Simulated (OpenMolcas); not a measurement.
## Single-point calculation, with input and output: C₂H₅AlF (part 1 of 2)

System: C₂H₅AlF, multiplicity 2, SMILES [CH2][Al]([CH3])[F].
Method: NEVPT2/def2-SVP (OpenMolcas 26.06).

A bond length was changed on purpose from its optimised value.

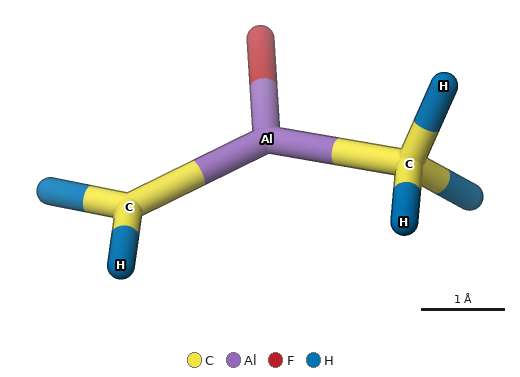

Figure 1. The structure as given in the input (stick view, seen at a tilt). Sticks mark near contacts. Bond lengths as drawn: Al–C 1.92 to 1.94 Å, Al–F 1.91 Å and C–H 1.09 Å.

The input
```
&GATEWAY
 BASLIB = $CurrDir
 COORD = mol.xyz
 BASIS = def2-SVP
 GROUP = NoSym

&SEWARD

&RASSCF
 FILEORB = $CurrDir/step2.RasOrb
 SPIN = 2
 NACTEL = 9 0 0
 INACTIVE = 15
 RAS2 = 9
 ORBLISTING = Nothing

&CASPT2
 PC-NEVPT2
 FROZEN = 8
```

File mol.xyz
```
9

C     -0.665343     1.734585    -0.620796
Al    -0.091743    -0.081615    -0.397296
C      0.628157    -0.855215     1.228504
F     -0.253200    -1.209400    -1.924700
H     -1.065743     2.136285    -1.549596
H     -0.627943     2.483885     0.168204
H      0.011757    -1.692715     1.569804
H      1.632257    -1.256315     1.059304
H      0.688957    -0.129215     2.042904
```

Run as:
```bash
export MOLCAS_MEM=1860
pymolcas step6.inp > step6.log
```

The program's output
```
--- Start Module: gateway ---

                                              &GATEWAY

                       available to each process: 1.9 GB of memory, 1 thread

 Basis Set     1 Label: C.DEF2-SVP
 Basis set is read from library:.
 basistype.tbl is not found

 Basis Set     2 Label: AL.DEF2-SVP
 Basis set is read from library:.
 basistype.tbl is not found

 Basis Set     3 Label: C.DEF2-SVP
 Basis set is read from library:.
 basistype.tbl is not found

 Basis Set     4 Label: F.DEF2-SVP
 Basis set is read from library:.
 basistype.tbl is not found

 Basis Set     5 Label: H.DEF2-SVP
 Basis set is read from library:.
 basistype.tbl is not found

++    Symmetry information:
      ---------------------

                    Character Table for C1

                             E
                    a        1  x, y, xy, Rz, z, xz, Ry, yz, Rx, I
--

++    Basis set information:
      ----------------------

      Basis set label: C.DEF2-SVP.........

      Electronic valence basis set:
      ------------------
      Associated Effective Charge   6.000000 au
      Associated Actual Charge      6.000000 au
      Nuclear Model: Point charge

      Shell  nPrim  nBasis  Cartesian Spherical Contaminant
         s       7       3        X
         p       4       2        X
         d       1       1                 X

      Basis set label: AL.DEF2-SVP.........

      Electronic valence basis set:
      ------------------
      Associated Effective Charge  13.000000 au
      Associated Actual Charge     13.000000 au
      Nuclear Model: Point charge

      Shell  nPrim  nBasis  Cartesian Spherical Contaminant
         s      10       4        X
         p       7       3        X
         d       1       1                 X

      Basis set label: C.DEF2-SVP.........

      Electronic valence basis set:
      ------------------
      Associated Effective Charge   6.000000 au
      Associated Actual Charge      6.000000 au
      Nuclear Model: Point charge

      Shell  nPrim  nBasis  Cartesian Spherical Contaminant
         s       7       3        X
         p       4       2        X
         d       1       1                 X

      Basis set label: F.DEF2-SVP.........

      Electronic valence basis set:
      ------------------
      Associated Effective Charge   9.000000 au
      Associated Actual Charge      9.000000 au
      Nuclear Model: Point charge

      Shell  nPrim  nBasis  Cartesian Spherical Contaminant
         s       7       3        X
         p       4       2        X
         d       1       1                 X

      Basis set label: H.DEF2-SVP.........

      Electronic valence basis set:
      ------------------
      Associated Effective Charge   1.000000 au
      Associated Actual Charge      1.000000 au
      Nuclear Model: Point charge

      Shell  nPrim  nBasis  Cartesian Spherical Contaminant
         s       4       2        X
         p       1       1        X
--

++    Molecular structure info:
      -------------------------

                    ************************************************
                    **** Cartesian Coordinates / bohr, angstrom ****
                    ************************************************

     Center  Label                x              y              z                     x              y              z
        1      C1              -1.257316       3.277891      -1.173134             -0.665343       1.734585      -0.620796
        2      AL2             -0.173369      -0.154230      -0.750781             -0.091743      -0.081615      -0.397296
        3      C3               1.187045      -1.616122       2.321536              0.628157      -0.855215       1.228504
        4      F4              -0.478479      -2.285435      -3.637156             -0.253200      -1.209400      -1.924700
        5      H5              -2.013962       4.036994      -2.928312             -1.065743       2.136285      -1.549596
        6      H6              -1.186640       4.693862       0.317859             -0.627943       2.483885       0.168204
        7      H7               0.022218      -3.198768       2.966500              0.011757      -1.692715       1.569804
        8      H8               3.084519      -2.374091       2.001794              1.632257      -1.256315       1.059304
        9      H9               1.301940      -0.244181       3.860529              0.688957      -0.129215       2.042904

                    ***************************************
                    *    InterNuclear Distances / bohr    *
                    ***************************************

               1 C1            2 AL2           3 C3            4 F4            5 H5            6 H6
    1 C1       0.000000
    2 AL2      3.623917        0.000000
    3 C3       6.491455        3.664285        0.000000
    4 F4       6.134214        3.600873        6.223179        0.000000
    5 H5       2.056550        5.069101        8.352549        6.544713        0.000000
    6 H6       2.057434        5.066824        7.033136        8.053212        3.413732        0.000000
    7 H7       7.792360        4.808912        2.068228        6.685293        9.552543        8.412505
    8 H8       7.802346        4.808148        2.068129        6.670875        9.560464        8.428191
    9 H9       6.655265        4.842397        2.064927        7.971944        8.684010        6.567177

               7 H7            8 H8            9 H9
    7 H7       0.000000
    8 H8       3.314881        0.000000
    9 H9       3.341641        3.342005        0.000000

                    *******************************************
                    *    InterNuclear Distances / angstrom    *
                    *******************************************

               1 C1            2 AL2           3 C3            4 F4            5 H5            6 H6
    1 C1       0.000000
    2 AL2      1.917694        0.000000
    3 C3       3.435130        1.939056        0.000000
    4 F4       3.246086        1.905500        3.293165        0.000000
    5 H5       1.088280        2.682453        4.419978        3.463313        0.000000
    6 H6       1.088747        2.681248        3.721775        4.261576        1.806469        0.000000
    7 H7       4.123540        2.544767        1.094459        3.537705        5.054988        4.451706
    8 H8       4.128824        2.544362        1.094407        3.530075        5.059180        4.460007
    9 H9       3.521814        2.562486        1.092712        4.218571        4.595380        3.475200

               7 H7            8 H8            9 H9
    7 H7       0.000000
    8 H8       1.754159        0.000000
    9 H9       1.768320        1.768513        0.000000

                    **************************************
                    *    Valence Bond Angles / degree    *
                    **************************************
                          Atom centers                 Phi
                      5 H5       1 C1       6 H6       112.15
                      7 H7       3 C3       8 H8       106.53
                      7 H7       3 C3       9 H9       107.90
                      8 H8       3 C3       9 H9       107.92
--

            Nuclear Potential Energy            138.32835436 au

--- Stop Module: gateway /rc=_RC_ALL_IS_WELL_ ---

--- Start Module: seward ---

                                              &SEWARD

                       available to each process: 1.9 GB of memory, 1 thread

               SEWARD will generate:
                  Multipole Moment integrals up to order  2
                  Kinetic Energy integrals
                  Nuclear Attraction integrals (point charge)
                  One-Electron Hamiltonian integrals
                  Velocity integrals
                  Orbital angular momentum around ( -0.1785  -0.3293  -0.9239 )
                  Velocity quadrupole around ( -0.1785  -0.3293  -0.9239 )
                  Two-Electron Repulsion integrals

                   Integrals are discarded if absolute value <: 1.00E-14
                   Integral cutoff threshold is set to       <: 1.00E-16

            Nuclear Potential Energy            138.32835436 au

      Basis set specifications :
      Symmetry species         a
      Basis functions           85

--- Stop Module: seward /rc=_RC_ALL_IS_WELL_ ---
--- Module seward spent 1 second ---

--- Start Module: rasscf ---

                                              &RASSCF

                       available to each process: 1.9 GB of memory, 1 thread

      Header of the ONEINT file:
      --------------------------

      OrdInt status: non-squared

      Cartesian coordinates in angstrom:
      -----------------------------------------------------
      No.  Label        X            Y            Z
      -----------------------------------------------------
       1   C1        -0.66534300   1.73458500  -0.62079600
       2   AL2       -0.09174300  -0.08161500  -0.39729600
       3   C3         0.62815700  -0.85521500   1.22850400
       4   F4        -0.25320000  -1.20940000  -1.92470000
       5   H5        -1.06574300   2.13628500  -1.54959600
       6   H6        -0.62794300   2.48388500   0.16820400
       7   H7         0.01175700  -1.69271500   1.56980400
       8   H8         1.63225700  -1.25631500   1.05930400
       9   H9         0.68895700  -0.12921500   2.04290400
      -----------------------------------------------------
      Nuclear repulsion energy =  138.32835436

++    Wave function specifications:
      -----------------------------

      Number of closed shell electrons          30
      Number of electrons in active shells       9
      Max number of holes in RAS1 space          0
      Max nr of electrons in RAS3 space          0
      Number of inactive orbitals               15
      Number of active orbitals                  9
      Number of secondary orbitals              61
      Spin quantum number                      0.5
      State symmetry                             1
--

++    Orbital specifications:
      -----------------------

      Symmetry species                           1
                                                 a
      Frozen orbitals                            0
      Inactive orbitals                         15
      Active orbitals                            9
      RAS1 orbitals                              0
      RAS2 orbitals                              9
      RAS3 orbitals                              0
      Secondary orbitals                        61
      Deleted orbitals                           0
      Number of basis functions                 85
--

++    CI expansion specifications:
      ----------------------------

      Number of CSFs                          8820
      Number of determinants                 15876
      Number of root(s) required                 1
      Root chosen for geometry opt.              1
      CI root used                               1

      highest root included in the CI            1
      max. size of the explicit Hamiltonian    200
--

++    Optimization specifications:
      ----------------------------

      RASSCF algorithm: Conventional
      Maximum number of macro iterations       200
      Maximum number of SX iterations          100
      Threshold for RASSCF energy            1.000E-08
      Threshold for max MO rotation          1.000E-01
      Threshold for max BLB element          1.000E-04
      Level shift parameter                  5.000E-01
      Make Quasi-Newton update
--

      The MO-coefficients are taken from the file:
      step2.RasOrb
      Title: RASSCF average (pseudo-natural) orbitals

      Total molecular charge    0.00

      ************************************************************************************************************************
      *                                            Wave function control section                                             *
      ************************************************************************************************************************

                                         RASSCF iterations: Energy and convergence statistics
                                         ----------------------------------------------------

          iter iter root      energy       change     param      element    value   shift minimum  type update hh:mm:ss
 Nr of preliminary CI iterations:   6
        1   1    6    1  -419.92442999    0.00E+00   1.41E-04   17  53 1 -4.28E-05   0.19   0.00    SX    NO    0:00:00
        2   1    5    1  -419.92443000   -1.38E-08*  5.99E-05   19  53 1  1.06E-05   0.19   0.00    SX    NO    0:00:00
        3   1    4    1  -419.92443001   -2.20E-09  -4.69E-05   19  31 1  4.65E-06   0.19   0.00    SX    NO    0:00:00
        4   5    6    1  -419.92443056   -5.49E-07*  1.09E-04   17  53 1  3.23E-05   0.19   0.00    SX    NO    0:00:00
        5   2    5    1  -419.92443056   -8.54E-09  -8.93E-05    9  60 1 -2.07E-05   0.19   1.62    QN   YES    0:00:00
      Convergence after  5 iterations
        6   2    5    1  -419.92443057   -3.19E-09  -8.93E-05    9  60 1  7.05E-06   0.19   1.62    QN   YES    0:00:00
```

Run time: the OpenMolcas run behind this (9 atoms in its input) needed 8.7 s of wall time on one thread of Intel Xeon 6975P-C (Granite Rapids). The host was shared with other jobs, which can slow a run.
